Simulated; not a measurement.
# Layer-resolved density of states of five layers of honeycomb BAs

The density of states of five layers of honeycomb BAs, projected onto the atoms of each layer (PBE-D3(BJ), 18 × 18 k-points in the plane). Symbols along the top name the layers, the dashed line is the valence edge. The brightest or darkest 1 % of values share one colour.

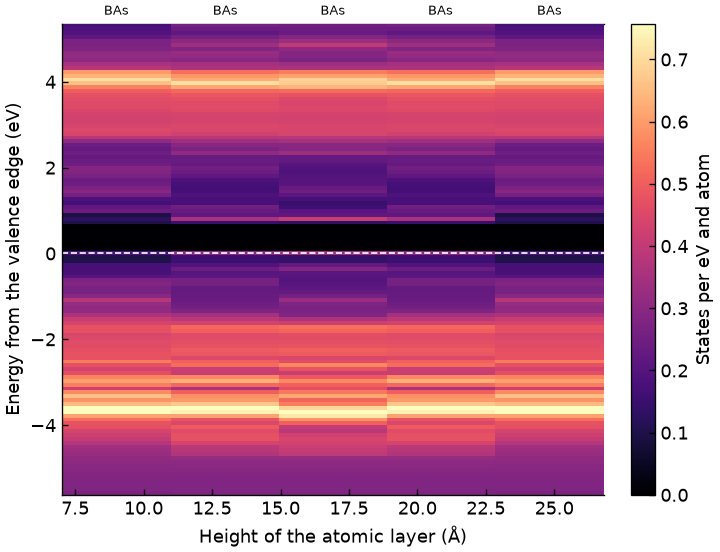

On this mesh of k-points the gap is 0.68 eV, and no layer has states in it. Whether such a sheet can be made isn't tested here.

Values given without a source come from calculations.

Run time: 40 s on 4 threads of Arm Neoverse V2, shared host (SCF, bands and DOS, PBE-D3(BJ), BAs, 10 atoms, k-mesh 18×18×1, cutoff 420 eV).
